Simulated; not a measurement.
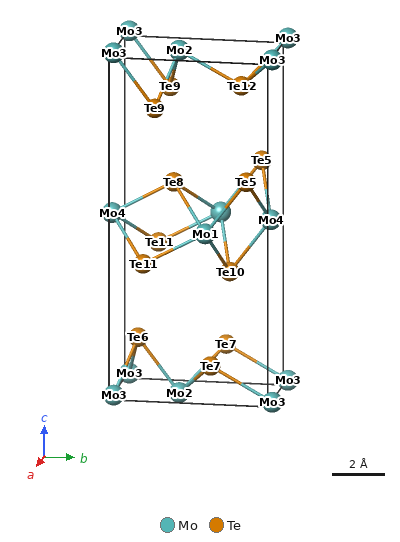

Figure 1. The input geometry (ball-and-stick view of the cell of the calculation, seen slightly off an axis; atoms are numbered from 1 in the order of the input).

## Run report: MoTe₂, single-point calculation

- system: MoTe₂ (Pmn2₁, 12 atoms in the cell)
- method: DFT PBE+D3(BJ), scalar-relativistic, plane waves, PAW, no spin polarisation

Figures and captions count atoms from 1; the log counts them from 0 in places.

**Input**
```yaml
crystal:
  lattice:
    - [3.46464, 0.0, 0.0]
    - [0.0, 6.30716, 0.0]
    - [0.0, 0.0, 13.8431]
  atoms:
    - { symbol: Mo, position: [0.0, 0.6061, 0.49724399] }
    - { symbol: Mo, position: [0.5, 0.3939, 0.99724399] }
    - { symbol: Mo, position: [0.0, 0.0293, 0.014242] }
    - { symbol: Mo, position: [0.5, 0.9707, 0.514242] }
    - { symbol: Te, position: [0.0, 0.86589996, 0.65354597] }
    - { symbol: Te, position: [0.5, 0.13410004, 0.15354597] }
    - { symbol: Te, position: [0.0, 0.64109996, 0.11202] }
    - { symbol: Te, position: [0.5, 0.35890004, 0.61202] }
    - { symbol: Te, position: [0.0, 0.28769999, 0.857259] }
    - { symbol: Te, position: [0.5, 0.71230001, 0.357259] }
    - { symbol: Te, position: [0.0, 0.21469999, 0.40151002] }
    - { symbol: Te, position: [0.5, 0.78530001, 0.90151002] }
basis:
  ecutwfc: 420
kpoints:
  mp_grid: { grid: [6, 4, 2] }
hamiltonian:
  xc: pbe
  dispersion: d3bj
scf:
  occupations: { method: gaussian, width: 0.1 }
output:
  forces: true
  stress: true
  eigenvalues: true
```

Hardware: 8 threads of Intel Xeon @ 2.50GHz (Skylake/Cascade Lake), 189 GiB of memory available, shared host.

Launch command:
```bash
dft run input.yaml --threads 8 --pin off --max-ram 22528MiB --backend cpu --events-out ev --progress --plain --runs-dir out
```

**The program's output**
```
Engine: dft, x86_64-unknown-linux-gnu
Pseudopotentials: kind: paw
Pseudopotential: Mo, paw, valence charge 14, recommended cutoff 420 eV (normal), Mo.paw
Pseudopotential: Te, paw, valence charge 16, recommended cutoff 420 eV (normal), Te.paw
Functional definition: PBE
  parameter kappa = 0.804
  parameter beta = 0.06672455060314922
  exchange = pbe_x(kappa = kappa, mu = beta*pi^2/3)
  correlation = pbe_c(beta = beta)
Crystal: 12 atoms, lattice volume = 302.500 Å³
Basis set: ecut = 420 eV, 5913 PW (Γ), exchange–correlation on 48×90×192 points (8 copies of the dense FFT grid, shifted against one another)
Bands: 111, of which v1, the nominal top of the filled ones, is band 92 counted from 1 (91 counted from 0)
Symmetry: 4 space group operations
Space group: Pmn21 (ITA 31), of the structure as read, at distance tolerance 6.7e-5 Å
k-points: 24 of 48
Non-local potential: Mo, projectors of the file, l = 0: 3, l = 1: 2, l = 2: 2, l = 3: 1
Non-local potential: Te, projectors of the file, l = 0: 2, l = 1: 2, l = 2: 2, l = 3: 2
PAW form: soft (Blöchl's): semilocal exchange-correlation on the pseudo side does not see the compensation charge
PAW one-centre angular grid: Mo, 590 points (default); XC on 64 Gauss nodes
PAW one-centre angular grid: Te, 590 points (default); XC on 64 Gauss nodes
Initial density: superposition of atomic densities (neutral atoms: chi_scale 0, normalization atom), corrected by the library's trained network
Initial wavefunctions: pseudopotential atomic-orbital guess
Functional: x = pbe(κ = 0.804, μ = 0.2195149727645171), c = pbe(β = 0.06672455060314922)
SCF iter   1: F=—  HF=-75672.944893 eV  |F-HF|=—  |Δ(HF+E_count)|=         —  Δρ=4.88e-3  dr2=8.47e-2  ethr=1.77e-3  ⟨swp⟩=6.6  Hψ=9944  notcnv=0  defer=5
preconditioner: auto → LDOS  [metal: Δε(μ)=0.028 eV  Ē_g=7.260 eV  σ=0.100 eV  W_gap=0.16  n_scr=88 (ndim 8)  ℏωp=18.1 eV  f_vac=0.029  D(μ)=3.56/eV (n_scr^D=16)  β→1.0]
SCF iter   2: F=—  HF=-75672.973735 eV  |F-HF|=—  |Δ(HF+E_count)|=   2.88e-2  Δρ=3.97e-3  dr2=1.82e-1  ethr=4.60e-5  ⟨swp⟩=2.0  Hψ=3991  notcnv=0  defer=134
SCF iter   3: F=—  HF=-75672.955805 eV  |F-HF|=—  |Δ(HF+E_count)|=   1.79e-2  Δρ=1.06e-3  dr2=1.22e-2  ethr=4.60e-5  ⟨swp⟩=2.0  Hψ=3115  notcnv=0  defer=134
SCF iter   4: F=—  HF=-75672.954529 eV  |F-HF|=—  |Δ(HF+E_count)|=   1.28e-3  Δρ=2.24e-4  dr2=3.12e-4  ethr=6.62e-6  ⟨swp⟩=2.0  Hψ=3007  notcnv=0  defer=134
SCF iter   5: F=—  HF=-75672.954458 eV  |F-HF|=—  |Δ(HF+E_count)|=   7.10e-5  Δρ=4.49e-5  dr2=1.51e-5  ethr=1.70e-7  ⟨swp⟩=2.6  Hψ=4131  notcnv=0  defer=134
SCF iter   6: F=—  HF=-75672.954507 eV  |F-HF|=—  |Δ(HF+E_count)|=   4.91e-5  Δρ=1.29e-5  dr2=9.80e-7  ethr=8.19e-9  ⟨swp⟩=2.1  Hψ=3772  notcnv=0  defer=19
SCF iter   7: F=—  HF=-75672.954507 eV  |F-HF|=—  |Δ(HF+E_count)|=   1.38e-7  Δρ=5.15e-6  dr2=1.35e-7  ethr=5.33e-10  ⟨swp⟩=2.0  Hψ=3115  notcnv=0  defer=19
SCF iter   8: F=-75672.954507 eV  HF=-75672.954507 eV  |F-HF|=3.35e-9  |Δ(HF+E_count)|=   2.01e-8  Δρ=1.29e-6  dr2=3.58e-9  ethr=5.43e-11  ⟨swp⟩=10.3  Hψ=10797  notcnv=0
SCF 1 converged in 8 iterations: F = -75672.954507 eV  dr2 = 3.58e-9
  greatest PAW one-centre occupation: 0.998 electrons in one spin orbital (limit 2), on the Mo atom at site 3 (counted from 0), in its partial waves of l = 0
```

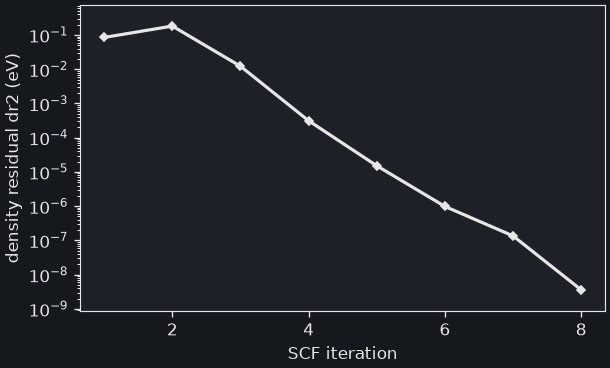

Figure 2. Convergence of the self-consistent field: density residual dr2 against the SCF iteration. The residual comes down, with one marked jump up, by a factor of about 2, at step 2.

```
SCF converged after 8 iterations
Free energy (F): -75672.954507 eV
Harris-Foulkes:  -75672.954507 eV  (|F-HF|=3.35e-9)
Internal energy: -75672.935448 eV  (E = F + TS)
E sigma→0 (E₀):  -75672.944978 eV
Entropy (-TS):   -0.019059 eV (-1.588 meV/atom)
Fermi energy:    12.557385 eV
--- Per-component energies (eV) ---
  E_band       = -2318.096912
  E_kinetic    = 3218.799360
  E_local      = -15156.457437  (includes V_loc(G=0)·N_el)
  E_nonlocal   = -1906.560064
  E_hartree    = 8450.306557
  E_xc         = -1732.172838
  E_vxc        = -1754.680271  (∫ρ·V_xc dr)
  E_paw        = -50107.138532  (= ΣΔE_a)
  E_vpaw       = -3619.809205  (= ΣTr[D̂ρ^β])
  E_aug_tail   = -0.001299  (compensation charges beyond the density's cutoff)
  E_ewald      = -18433.333389
  E_disp       = -6.377806  (pairwise vdW)
  E_smearing   = -0.019059  (= −TS)
  E_closure    = -0.000000  (closes the sum)
  Σ components = -75672.954507   (vs F -75672.954507, Δ=0.00e0)
--- Forces (eV/Å), atoms counted from 1 ---
  atom   1  Mo     0.00000000     0.06393978     0.51145543
  atom   2  Mo     0.00000000    -0.06393978     0.51145543
  atom   3  Mo     0.00000000     0.16195316    -0.45216126
  atom   4  Mo     0.00000000    -0.16195316    -0.45216126
  atom   5  Te     0.00000000    -0.19245665     0.34348970
  atom   6  Te     0.00000000     0.19245665     0.34348970
  atom   7  Te     0.00000000    -0.17703559    -0.12995291
  atom   8  Te     0.00000000     0.17703559    -0.12995291
  atom   9  Te     0.00000000     0.01725979    -0.17751879
  atom  10  Te     0.00000000    -0.01725979    -0.17751879
  atom  11  Te     0.00000000     0.11753644    -0.09531114
  atom  12  Te     0.00000000    -0.11753644    -0.09531114
  max |Σ_I F_I| component: 2.08e-6 eV/Å
--- Stress (GPa, compression-positive) ---
       -0.348008      -0.000000       0.000000
       -0.000000      -0.391425      -0.000000
        0.000000      -0.000000      -0.302926
  P = ⅓ Tr σ = -0.3475 GPa (-3.475 kbar)
--- Band table (eV; the first three rows and the last of 24) ---
  k-point 0: bands = ["-48.5099", "-48.5099", "-48.4502", "-48.4502", "-24.4801", "-24.4797", "-24.4692", "-24.4687", "-24.4628", "-24.4626", "-24.4568", "-24.4567", "-24.4377", "-24.4374", "-24.4250", "-24.4249", "-24.4211", "-24.4193", "-24.4061", "-24.4042", "-24.4006", "-24.4006", "-24.3912", "-24.3911", "-24.3726", "-24.3725", "-24.3541", "-24.3539", "-24.3446", "-24.3446", "-24.3277", "-24.3276", "-24.3158", "-24.3158", "-24.2879", "-24.2878", "-24.2729", "-24.2729", "-24.2591", "-24.2590", "-24.2463", "-24.2463", "-24.2331", "-24.2330", "-22.7559", "-22.7559", "-22.6691", "-22.6691", "-22.6522", "-22.6522", "-22.5091", "-22.5091", "-22.4900", "-22.4900", "-22.3324", "-22.3324", "-0.6488", "-0.3232", "0.2422", "0.7687", "1.2454", "1.4264", "1.4443", "1.6736", "6.5777", "6.7714", "6.8851", "7.4422", "7.8736", "8.0486", "8.3226", "8.4113", "9.0613", "9.9243", "10.0007", "10.0104", "10.1014", "10.1294", "10.2288", "10.5548", "10.7170", "10.8010", "11.1653", "11.2449", "11.7028", "11.7719", "11.8684", "12.0176", "12.1417", "12.4714", "12.5594", "12.7068", "13.0764", "13.2849", "13.5764", "13.6444", "13.7692", "14.4861", "14.5302", "14.5319", "14.7431", "15.2229", "15.5414", "15.5637", "15.7974", "15.8600", "16.0616", "16.1994", "17.0959", "17.1120", "17.6991"]
  k-point 1: bands = ["-48.5099", "-48.5099", "-48.4502", "-48.4502", "-24.4799", "-24.4799", "-24.4690", "-24.4690", "-24.4627", "-24.4627", "-24.4568", "-24.4568", "-24.4375", "-24.4375", "-24.4250", "-24.4250", "-24.4203", "-24.4203", "-24.4051", "-24.4051", "-24.4006", "-24.4006", "-24.3911", "-24.3911", "-24.3726", "-24.3726", "-24.3540", "-24.3540", "-24.3446", "-24.3446", "-24.3277", "-24.3277", "-24.3158", "-24.3158", "-24.2878", "-24.2878", "-24.2729", "-24.2729", "-24.2591", "-24.2591", "-24.2463", "-24.2463", "-24.2331", "-24.2331", "-22.7559", "-22.7559", "-22.6691", "-22.6691", "-22.6522", "-22.6522", "-22.5091", "-22.5091", "-22.4900", "-22.4900", "-22.3324", "-22.3324", "-0.5238", "-0.5238", "0.5428", "0.5428", "1.2736", "1.2736", "1.6199", "1.6199", "6.7077", "6.7077", "7.1975", "7.1975", "7.6719", "7.6719", "8.5301", "8.5301", "9.5916", "9.5916", "9.9658", "9.9658", "10.1151", "10.1151", "10.3925", "10.3925", "10.8015", "10.8015", "11.1345", "11.1345", "11.8011", "11.8011", "11.8276", "11.8276", "12.4531", "12.4531", "12.5741", "12.5741", "13.1531", "13.1531", "13.6123", "13.6123", "14.1016", "14.1016", "14.6231", "14.6231", "14.7440", "14.7440", "15.8264", "15.8264", "15.8407", "15.8407", "15.9806", "15.9806", "17.3935", "17.3935", "17.6998"]
  k-point 2: bands = ["-48.5098", "-48.5098", "-48.4502", "-48.4502", "-24.4800", "-24.4796", "-24.4691", "-24.4687", "-24.4627", "-24.4626", "-24.4567", "-24.4566", "-24.4375", "-24.4373", "-24.4250", "-24.4249", "-24.4212", "-24.4195", "-24.4060", "-24.4042", "-24.4008", "-24.4007", "-24.3913", "-24.3911", "-24.3726", "-24.3726", "-24.3543", "-24.3541", "-24.3448", "-24.3447", "-24.3279", "-24.3277", "-24.3159", "-24.3158", "-24.2879", "-24.2878", "-24.2735", "-24.2733", "-24.2590", "-24.2590", "-24.2467", "-24.2466", "-24.2329", "-24.2329", "-22.7452", "-22.7452", "-22.6681", "-22.6681", "-22.6524", "-22.6524", "-22.5101", "-22.5100", "-22.4918", "-22.4917", "-22.3405", "-22.3405", "-0.4536", "-0.1322", "0.3562", "0.7508", "0.9015", "1.0851", "1.3309", "1.5953", "6.6084", "7.0562", "7.5454", "7.7352", "7.9673", "8.1759", "8.3868", "8.6387", "9.2465", "9.4100", "9.9959", "10.0496", "10.0576", "10.2553", "10.2771", "10.3134", "10.6140", "10.7737", "11.0640", "11.2937", "11.5356", "11.6800", "11.7301", "11.8227", "12.0598", "12.1221", "12.2488", "12.4639", "12.8143", "12.9534", "13.5488", "13.5837", "13.8985", "14.2370", "14.2593", "14.7806", "14.8686", "15.0273", "15.5529", "15.7829", "15.8084", "15.9949", "16.1520", "16.2490", "16.7311", "17.3294", "17.8955"]
  k-point 23: bands = ["-48.4785", "-48.4785", "-48.4699", "-48.4699", "-24.4759", "-24.4759", "-24.4706", "-24.4706", "-24.4519", "-24.4519", "-24.4492", "-24.4492", "-24.4430", "-24.4430", "-24.4366", "-24.4366", "-24.4143", "-24.4143", "-24.4081", "-24.4081", "-24.4010", "-24.4010", "-24.3915", "-24.3915", "-24.3629", "-24.3629", "-24.3485", "-24.3485", "-24.3375", "-24.3375", "-24.3236", "-24.3236", "-24.3189", "-24.3189", "-24.2972", "-24.2972", "-24.2716", "-24.2716", "-24.2556", "-24.2556", "-24.2473", "-24.2473", "-24.2309", "-24.2309", "-22.7979", "-22.7979", "-22.7947", "-22.7947", "-22.5784", "-22.5784", "-22.5710", "-22.5710", "-22.3968", "-22.3968", "-22.3912", "-22.3912", "1.4761", "1.4761", "1.5805", "1.5805", "1.9124", "1.9124", "1.9280", "1.9280", "6.5870", "6.5870", "6.6307", "6.6307", "7.5932", "7.5932", "7.6744", "7.6744", "8.8986", "8.8986", "9.1374", "9.1374", "9.9060", "9.9060", "9.9122", "9.9122", "10.1881", "10.1881", "10.2794", "10.2794", "10.7096", "10.7096", "10.8042", "10.8042", "11.4943", "11.4943", "11.5736", "11.5736", "13.5400", "13.5400", "13.6200", "13.6200", "14.2295", "14.2295", "14.2957", "14.2957", "14.7536", "14.7536", "14.8891", "14.8891", "15.8763", "15.8763", "15.9900", "15.9900", "17.1561", "17.1561", "17.2778"]
```

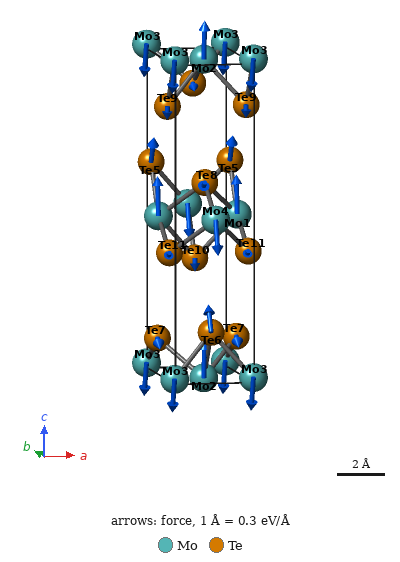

Figure 3. Forces on the atoms as blue arrows (ball-and-stick view of the cell of the calculation, seen slightly off an axis; atoms are numbered from 1 in the order of the input). The largest act on Mo1, Mo2 (0.52 eV/Å); Mo3, Mo4 (0.48 eV/Å); Te5, Te6 (0.39 eV/Å); Te7, Te8 (0.22 eV/Å), among others. The geometry is not a stationary point of this energy.

**Results in brief**

- outcome: converged
- space group (tolerance 0.01 Å): Pmn2₁ (31)
- electrons treated: 184
- free energy: −75672.9545 eV
- Fermi energy: 12.557 eV
- gap on the k-point mesh: none (metallic)
- pressure: −0.35 GPa
- largest force (length of the vector): 0.515 eV/Å
- wall time: 14 s (CPU time 96 s)
- peak memory: 1.7 GiB
